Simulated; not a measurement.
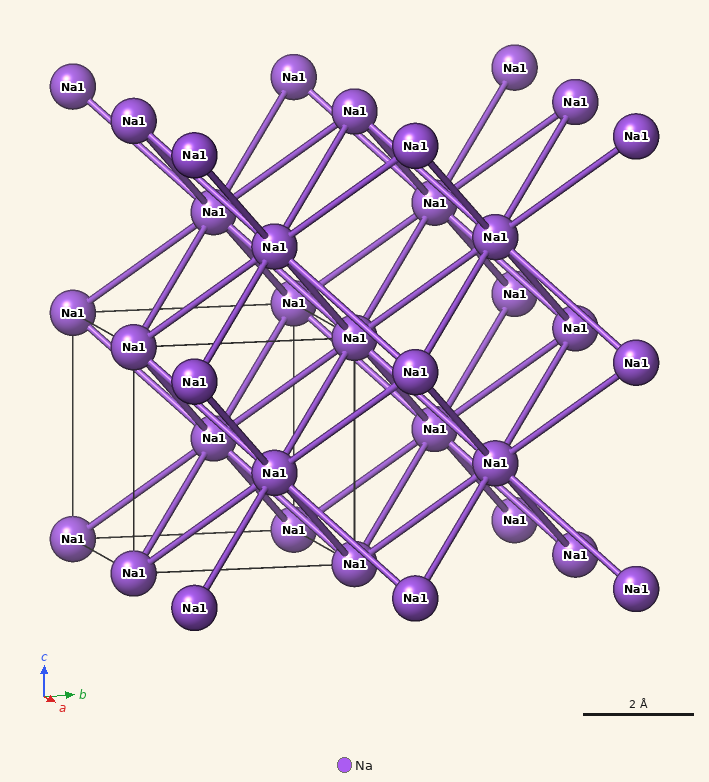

*The structure as given in the input (ball-and-stick view of the cell 2 times as large as that of the calculation, set on its symmetry axes, repeated 2 × 2 × 2, seen slightly off an axis; atoms are numbered from 1 in the order of the input).*

Near neighbours in the crystal (not all of them lie inside the picture): Na has 8 Na at 3.63 Å.

## Single-point calculation of Na

System: Na (Im-3m, 1 atom in the cell).
Method: DFT, PBE, all-electron PAW with datasets made for the crystal, scalar-relativistic, no spin polarisation.

It belongs to a series of runs on one base structure; here: crystal datasets. Figures and captions count atoms from 1; the log counts them from 0 in places.

### Input
```yaml
crystal:
  lattice:
    - [-2.0981080271, 2.0981080271, 2.0981080271]
    - [2.0981080271, -2.0981080271, 2.0981080271]
    - [2.0981080271, 2.0981080271, -2.0981080271]
  atoms:
    - { symbol: Na, position: [0.0, 0.0, 0.0] }
kpoints:
  mp_grid: { grid: [17, 17, 17] }
scf:
  occupations: { method: fermi_dirac, width: 0.05 }
hamiltonian:
  xc: pbe
  pseudopotentials: { kind: all_electron, datasets: crystal }
output:
  forces: true
  stress: true
  eigenvalues: true
```

Hardware: 1 thread of Arm Neoverse V2, 112 GiB of memory available, shared host.

Launched with:
```bash
dft run input.yaml --threads 1 --pin off --max-ram 3072MiB --backend cpu --events-out ev --progress --plain --runs-dir out
```

### What the program printed
```
hamiltonian.pseudopotentials.datasets: crystal makes datasets for this crystal and solves the spheres of its atoms anew in each pass: cutoff 160.0 eV, the density's 640.0 eV; recipe 5cdb716a592a.33, for an error of 0.50 meV an atom under PBE, 0.5 meV for the cell; an energy difference from a run of another recipe may be off by several times the error for the cell, under r2SCAN by more, where some 0.1 meV an atom stays at smaller errors; Na in spheres of 1.376 Å, 9 of its electrons in bands
Engine: dft, aarch64-unknown-linux-gnu
Pseudopotentials: kind: all_electron
Pseudopotential: Na, paw, valence charge 9, recommended cutoff 160 eV (normal), crystal/all_electron/pbe/scalar/gaussian/Na, Koelling and Harmon's equation, gaussian nucleus
Functional definition: PBE
  parameter kappa = 0.804
  parameter beta = 0.06672455060314922
  exchange = pbe_x(kappa = kappa, mu = beta*pi^2/3)
  correlation = pbe_c(beta = beta)
Crystal: 1 atoms, lattice volume = 36.944 Å³
Basis set: ecut = 160 eV, 177 PW (Γ), exchange–correlation on 30×30×30 points (8 copies of the dense FFT grid, shifted against one another)
Bands: 9, of which v1, the nominal top of the filled ones, is band 5 counted from 1 (4 counted from 0)
Symmetry: 48 space group operations
Space group: Im-3m (ITA 229), of the structure as read, at distance tolerance 3.3e-5 Å
k-points: 165 of 4913
Non-local potential: Na, projectors of the file, l = 0: 2, l = 1: 3
PAW form: soft (Blöchl's): semilocal exchange-correlation on the pseudo side does not see the compensation charge
PAW one-centre angular grid: Na, 110 points (default); XC on its mesh's 2019 points in the sphere
Initial density: superposition of atomic densities (neutral atoms: chi_scale 0, normalization atom)
Initial wavefunctions: pseudopotential atomic-orbital guess
Functional: x = pbe(κ = 0.804, μ = 0.2195149727645171), c = pbe(β = 0.06672455060314922)
iter 1 solved again at ethr=1.08e-4 eV; its pass at ethr=1.00e-1 eV (dr2=9.76e-3 eV) is discarded
SCF iter   1: F=—  HF=-4420.081498 eV  |F-HF|=—  |Δ(HF+E_count)|=         —  Δρ=3.62e-3  dr2=9.70e-3  ethr=1.08e-4  ⟨swp⟩=4.1  Hψ=10044  notcnv=0
preconditioner: auto → Kerker (q_TF=auto, 2.156 Å⁻¹)  [metal: Δε(μ)=0.110 eV  Ē_g=7.886 eV  σ=0.050 eV  W_gap=0.48  n_scr=12 (ndim 8)  ℏωp=6.1 eV  f_vac=0.000  D(μ)=0.49/eV (n_scr^D=0)]
SCF iter   2: F=—  HF=-4420.075103 eV  |F-HF|=—  |Δ(HF+E_count)|=   6.40e-3  Δρ=2.71e-3  dr2=5.44e-3  ethr=1.08e-4  ⟨swp⟩=2.0  Hψ=5290  notcnv=0
SCF iter   3: F=—  HF=-4420.074558 eV  |F-HF|=—  |Δ(HF+E_count)|=   5.44e-4  Δρ=2.04e-3  dr2=3.07e-3  ethr=6.05e-5  ⟨swp⟩=2.0  Hψ=3103  notcnv=0  defer=4
iter 4 solved again at ethr=2.22e-6 eV; its pass at ethr=3.41e-5 eV (dr2=2.00e-4 eV) is discarded
SCF iter   4: F=—  HF=-4420.074893 eV  |F-HF|=—  |Δ(HF+E_count)|=   3.35e-4  Δρ=5.26e-4  dr2=2.01e-4  ethr=2.22e-6  ⟨swp⟩=2.4  Hψ=5295  notcnv=0
SCF iter   5: F=—  HF=-4420.074922 eV  |F-HF|=—  |Δ(HF+E_count)|=   2.87e-5  Δρ=7.10e-5  dr2=1.21e-6  ethr=2.22e-6  ⟨swp⟩=3.0  Hψ=2624  notcnv=0
SCF iter   6: F=—  HF=-4420.074921 eV  |F-HF|=—  |Δ(HF+E_count)|=   6.10e-7  Δρ=2.51e-5  dr2=2.44e-7  ethr=1.34e-8  ⟨swp⟩=3.6  Hψ=3124  notcnv=0
SCF iter   7: F=—  HF=-4420.074948 eV  |F-HF|=—  |Δ(HF+E_count)|=   2.68e-5  Δρ=3.34e-5  dr2=1.14e-7  ethr=2.71e-9  ⟨swp⟩=3.0  Hψ=3003  notcnv=0
SCF iter   8: F=—  HF=-4420.074943 eV  |F-HF|=—  |Δ(HF+E_count)|=   5.60e-6  Δρ=7.16e-5  dr2=8.25e-7  ethr=1.26e-9  ⟨swp⟩=3.4  Hψ=3069  notcnv=0
SCF iter   9: F=—  HF=-4420.074949 eV  |F-HF|=—  |Δ(HF+E_count)|=   5.83e-6  Δρ=3.92e-5  dr2=3.23e-7  ethr=1.26e-9  ⟨swp⟩=3.0  Hψ=3003  notcnv=0
SCF iter  10: F=-4420.074949 eV  HF=-4420.074949 eV  |F-HF|=9.25e-9  |Δ(HF+E_count)|=   2.84e-7  Δρ=6.68e-6  dr2=1.01e-8  ethr=1.26e-9  ⟨swp⟩=3.0  Hψ=2835  notcnv=0
SCF 1 converged in 10 iterations: F = -4420.074949 eV  dr2 = 1.01e-8
  Residual-converged pass: ⟨swp⟩=2.9  Hψ=2244  notcnv=0  max |occ|·‖R‖ = 3.7e-6 eV (tolerance 3.7e-6 eV)  dr2=1.01e-8  dr2_onsite=3.74e-9  max |Δocc| = 9.3e-11
  greatest PAW one-centre occupation: 1.000 electrons in one spin orbital (limit 2), on the Na atom at site 0 (counted from 0), in its partial waves of l = 1
```

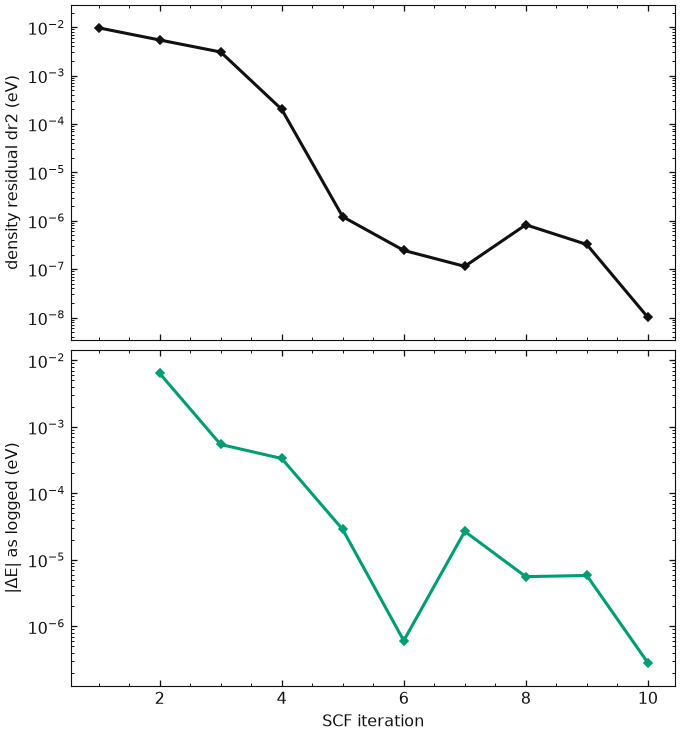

*Convergence of the self-consistent field: density residual dr2 and size of the energy change against the SCF iteration.*

The residual comes down, with one marked jump up, by a factor of about 7, at step 8.

```
SCF converged after 10 iterations
Free energy (F): -4420.074949 eV
Harris-Foulkes:  -4420.074949 eV  (|F-HF|=9.25e-9)
Internal energy: -4420.070877 eV  (E = F + TS)
E sigma→0 (E₀):  -4420.072913 eV
Entropy (-TS):   -0.004072 eV (-4.072 meV/atom)
Past the cutoff: the bands carry plane waves up to 1.75 times it, of which those up to 1.5 times it add -0.000462 eV an atom, each by itself; the spheres take 0.000703 eV an atom off the energy for waves past 1.75 times it
By the cutoff:   a pressure is off by up to 0.008 GPa (1.2 times the spheres' own share and the shells' term, over an atom's volume, and 0.004 GPa: a bound that held against runs at twice the plane waves)
Past the cutoffs: a stress includes 0.0014 GPa for waves and charges beyond them, in addition to the slope of what the spheres take
In the spheres:  the bands' charges fall short by 4.1e-6 e at most (sound up to 1e-3)
Fermi energy:    1.615067 eV
--- Per-component energies (eV) ---
  E_band       = -242.323103
  E_kinetic    = 16.201008
  E_local      = -798.437672  (includes V_loc(G=0)·N_el)
  E_nonlocal   = -431.353889
  E_hartree    = 358.802566
  E_xc         = -8.087011
  E_vxc        = -10.476889  (∫ρ·V_xc dr)
  E_paw        = -4819.619381  (= ΣΔE_a)
  E_vpaw       = -1504.063596  (= ΣTr[D̂ρ^β])
  E_ewald      = -505.776792
  E_smearing   = -0.004072  (= −TS)
  E_closure    = 1768.200295  (closes the sum)
  Σ components = -4420.074949   (vs F -4420.074949, Δ=0.00e0)
  The terms above E_closure are by the made datasets' own strengths, without shells solved beside the bands.
--- Forces (eV/Å), atoms counted from 1 ---
  atom   1  Na    -0.00000000     0.00000000     0.00000000
  max |Σ_I F_I| component: 8.22e-33 eV/Å
--- Stress (GPa, compression-positive) ---
        0.014415       0.000000       0.000000
        0.000000       0.014415      -0.000000
        0.000000       0.000000       0.014415
  P = ⅓ Tr σ = 0.0144 GPa (0.144 kbar)
--- Band table (eV; the first three rows and the last of 165) ---
  k-point 0: bands = ["-51.3910", "-23.2956", "-23.2956", "-23.2956", "-1.6745", "13.3609", "13.3609"]
  k-point 1: bands = ["-51.3910", "-23.2969", "-23.2960", "-23.2956", "-1.6134", "12.4872", "12.9295"]
  k-point 2: bands = ["-51.3908", "-23.3004", "-23.2972", "-23.2956", "-1.4307", "10.9552", "12.2244"]
  k-point 164: bands = ["-51.3874", "-23.3217", "-23.3215", "-23.3215", "5.5259", "6.1624", "6.5415"]
```

### Key numbers

| quantity | value |
| --- | --- |
| outcome | converged |
| space group (tolerance 0.01 Å) | Im-3m (229) |
| electrons in bands (core shells apart) | 9 |
| free energy | −4420.0749 eV |
| Fermi energy | 1.615 eV |
| pressure | 0.01 GPa |
| largest force (length of the vector) | under 0.001 eV/Å |
| wall time | 5.4 s |
| peak memory | 0.29 GiB |
